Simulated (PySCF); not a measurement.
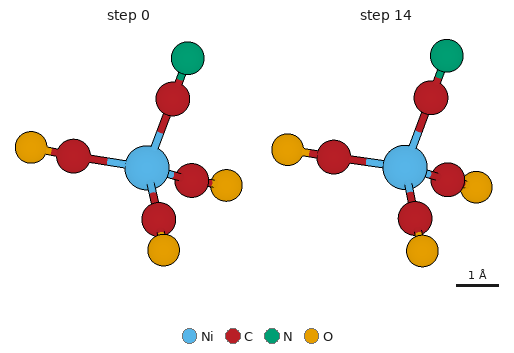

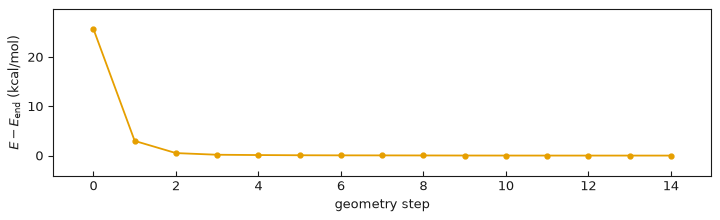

First and last geometry of a relaxation of NiC$_{4}$NO$_{3}$ (charge −1), with the history of the run. A ball-and-stick model, seen at a tilt.

The start comes from GFN2-xTB. Its atoms were then displaced at random by about 0.03 Å.

These are results of PBE0-D3(BJ)/def2-SVP geometry optimisation, gas phase in PySCF, not measurements. 

> Read the history and describe the run.

It converged. The atom that moves furthest after the best rigid fit is an O atom (0.20 Å). Largest moves by element: O 0.20 Å, Ni 0.14 Å, N 0.11 Å, C 0.09 Å. Some distances before and after: C–O 1.044 → 1.151 Å, C–Ni 1.870 → 1.776 Å, C–Ni 1.698 → 1.777 Å, C–O 1.116 → 1.151 Å. Bond angles that change, for instance: C–Ni–C 123.1° → 113.1°, Ni–C–O 172.9° → 178.6°, C–Ni–C 102.0° → 106.0°. Over 14 geometry steps the energy falls by 25.7 kcal/mol.

```
step  E − E(0), kcal/mol
   0                0.00
   1              -22.70
   2              -25.17
   3              -25.50
   4              -25.56
   5              -25.60
   6              -25.63
   7              -25.63
   8              -25.65
   9              -25.66
  10              -25.67
  11              -25.67
  12              -25.67
  13              -25.67
  14              -25.67
```

Limits of the set-up: the basis has no diffuse functions, which an anion needs.

Time and hardware: the PBE0-D3(BJ)/def2-SVP geometry optimisation behind this (9 atoms in its input) took 2.7 min (wall time) on one thread of Arm Neoverse V1, with a peak memory of 0.59 GiB. The host was shared with other jobs, which can slow a run.
